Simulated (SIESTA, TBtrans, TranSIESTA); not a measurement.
# Green-function transport: two Nb(110) faces with their outer planes 2.6 Å apart, first of a series

Aim: the trend of the conductance over a series that starts from two Nb(110) faces with their outer planes 2.6 Å apart. The current runs along the third cell vector; the first and last atoms are layers of the leads.

Program: SIESTA 5.4.2, TranSIESTA 5.4.2 and TBtrans 5.4.2. Level of theory: PBE, numerical atomic orbitals (DZP), PseudoDojo norm-conserving files converted to PSML; Green functions with half-infinite leads, in the first sound run; inputs show where later runs differ. Results are calculated unless marked as measured.

## 1. The structure

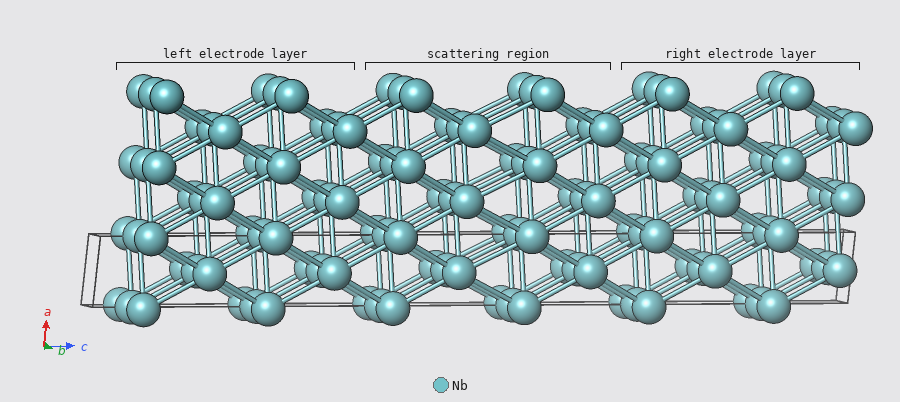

The cell as given, from the side, with the c axis across the page (niobium teal). 3×2×1 cells are drawn. Some periodic images of atoms are drawn too.

The cell holds 12 atoms: 12 Nb. Cell: a = 3.320 Å, b = 2.875 Å, c = 28.424 Å, α = 90.0°, β = 90.0°, γ = 54.7°. Regions: left electrode layer, 4 atoms (4 Nb); scattering region, 4 atoms (4 Nb); right electrode layer, 4 atoms (4 Nb). The structure's axis is c.

Structure file:

```xyz
12
Lattice="3.3200 0.0000 0.0000 1.6600 2.3476 0.0000 0.0000 0.0000 28.4235" Properties=species:S:1:pos:R:3 pbc="T T T"
Nb    0.0000    0.0000    1.1738
Nb    1.6600    0.0000    3.5214
Nb    0.0000    0.0000    5.8690
Nb    1.6600    0.0000    8.2166
Nb    0.0000    0.0000   10.5642
Nb    1.6600    0.0000   12.9118
Nb    0.0000    0.0000   15.5118
Nb    1.6600    0.0000   17.8594
Nb    0.0000    0.0000   20.2070
Nb    1.6600    0.0000   22.5546
Nb    0.0000    0.0000   24.9021
Nb    1.6600    0.0000   27.2497
```

## 2. The electrode

First the electrode alone: a periodic run of one principal layer, saved for the self-energies. Its Fermi level is the reference for all that follows.

Input file ELEC.fdf:

```
SystemLabel ELEC
NumberOfAtoms 4
NumberOfSpecies 1
%block ChemicalSpeciesLabel
  1 41 Nb
%endblock ChemicalSpeciesLabel
LatticeConstant 1.0 Ang
%block LatticeVectors
  3.320000 0.000000 0.000000
  1.660000 2.347595 0.000000
  0.000000 0.000000 9.390378
%endblock LatticeVectors
AtomicCoordinatesFormat Ang
%block AtomicCoordinatesAndAtomicSpecies
  0.000000 0.000000 1.173797 1
  1.660000 0.000000 3.521392 1
  0.000000 0.000000 5.868986 1
  1.660000 0.000000 8.216581 1
%endblock AtomicCoordinatesAndAtomicSpecies
XC.Functional GGA
XC.Authors PBE
PAO.BasisSize DZP
PAO.EnergyShift 0.01 Ry
PAO.SplitNorm 0.15
Mesh.Cutoff 300 Ry
ElectronicTemperature 300 K
Spin non-polarized
MaxSCFIterations 200
SCF.MustConverge true
SCF.DM.Tolerance 0.0001
SCF.H.Tolerance 0.001 eV
SCF.Mixer.Method Pulay
SCF.Mixer.Weight 0.05
SCF.Mixer.History 10
WriteMullikenPop 1
%block kgrid.MonkhorstPack
  8 0 0 0.0
  0 10 0 0.0
  0 0 10 0.0
%endblock kgrid.MonkhorstPack
Diag.ParallelOverK true
TS.HS.Save true
TS.DE.Save true
```

On the command line:

```
$ OMP_NUM_THREADS=1 mpirun -n 4 siesta ELEC.fdf > s0.lead.out
```

Log:

```text
[set-up: chosen lines alone; mixer, timer, moment and ruler lines and repeats of a warning are left out throughout]
                           *  WELCOME TO SIESTA  *
reinit: Reading from file ELEC.fdf
reinit: System Label: ELEC
Semicore shell(s) with  8 electrons included in the valence for Nb
%block PAO.Basis                 # Define Basis set
# WARNING: This information might be incomplete!
Nb                    5                    # Species label, number of l-shells
 n=4   0   1                         # n, l, Nzeta
   3.051
   1.000
 n=5   0   2                         # n, l, Nzeta
   7.969      5.996
   1.000      1.000
 n=4   1   1                         # n, l, Nzeta
   3.497
   1.000
 n=5   1   1                         # n, l, Nzeta
   7.969
   1.000
 n=4   2   2                         # n, l, Nzeta
   6.142      4.248
   1.000      1.000
%endblock PAO.Basis
siesta: System type = bulk
initatomlists: Number of atoms, orbitals, and projectors:      4    76    72
redata: Spin configuration                          = none
redata: Mesh Cutoff                                 =   300.0000 Ry
redata: Max. number of SCF Iter                     =      200
Total number of electrons:    52.000000
siesta: k-grid: Number of k-points = 449
Attempting to read DM from file... Failed...
InitMesh: MESH = 30 x 30 x 100 = 90000
InitMesh: Mesh cutoff (required, used) =   300.000   313.427 Ry
[...]
iscf     Eharris(eV)        E_KS(eV)     FreeEng(eV)     dDmax    Ef(eV) dHmax(eV)
   scf:    1    -6753.920077    -6773.029737    -6773.043103  0.526296 -3.122296  5.699149
   scf:    2    -6774.148938    -6773.594196    -6773.607614  0.037945 -3.204761  5.233260
   scf:    3    -6778.332229    -6776.605354    -6776.622400  0.339897 -4.171601  0.076403
   scf:    4    -6776.608374    -6776.607713    -6776.624326  0.010457 -4.145612  0.102343
   scf:    5    -6776.607936    -6776.607948    -6776.624714  0.003832 -4.204923  0.018670
   scf:    6    -6776.608036    -6776.607994    -6776.624739  0.000463 -4.203969  0.011542
   scf:    7    -6776.608111    -6776.608056    -6776.624757  0.000557 -4.199748  0.000582
mix: Pulay -- inversion failed, > SVD [rank/size] 4 / 6
   scf:    8    -6776.608057    -6776.608056    -6776.624757  0.000004 -4.199766  0.000573
SCF Convergence by DM+H criterion
max |DM_out - DM_in|         :     0.0000036807
max |H_out - H_in|      (eV) :     0.0005730343
SCF cycle converged after 8 iterations
[...]
siesta: E_KS(eV) =            -6776.6081
[...]
Max    0.000004    constrained
[...]
siesta: Final energy (eV):
siesta:  Band Struct. =   -1416.972876
siesta:       Kinetic =    1966.733171
siesta:       Hartree =     814.120893
siesta:         Edftu =       0.000000
siesta:       Eso     =       0.000000
siesta:    Ext. field =       0.000000
siesta:         Exch. =   -1319.419851
siesta:         Corr. =     -99.458149
siesta:     Bulk bias =       0.000000
siesta:   Exch.-corr. =   -1418.878000
siesta:  Ion-electron =   -3939.891243
siesta:       Ion-ion =   -4198.692877
siesta:       Ekinion =       0.000000
siesta: D3 dispersion =       0.000000
siesta:         Total =   -6776.608056
siesta:         Fermi =      -4.199766
[...]
WARNING: BASIS_ENTHALPY and BASIS_HARRIS_ENTHALPY files are deprecated. They will be removed in future releases.
[...]
Mulliken Atomic Populations:
Atom #   charge [q] valence [e]  Species
     1     0.000000   13.000000  Nb
     2    -0.000000   13.000000  Nb
     3     0.000000   13.000000  Nb
     4    -0.000000   13.000000  Nb
--------------------
 Total     0.000000
[...]
Job completed
Job completed
```

Elapsed: 13 s, on 4 MPI ranks of Arm Neoverse V1, shared host; peak memory 0.72 GiB.

Numbers from this step:

* free energy: -6776.6248 eV
* Fermi energy: -4.200 eV
* orbitals: 76
* largest coupling past the next principal layer: 0 eV

SIESTA lists orbital radii in bohr. The longest on the lead's atoms, 7.97 bohr, is 4.22 Å, so two such orbitals overlap up to 8.43 Å; the nearest atoms of layers two apart are 11.85 Å apart. The projectors of the pseudopotentials let the Hamiltonian reach a little farther than the overlap.

The open system couples each principal layer to its neighbours alone. The stored Hamiltonian has no element past the next layer.

(Continued in part 2 of 4.)

[Logs are printed without paths, hosts, clocks, repeated set-up lines and the standing remarks that a program may print on its own settings, such as how far it seeks lower states.]

[Hosts, paths, dates, database ids (printed as entryN), source tags and the programs' standing remarks are cut or masked in the printed files.]

[The hand estimate by Mott's formula is printed only where it lies within 25 % of the full integral.]
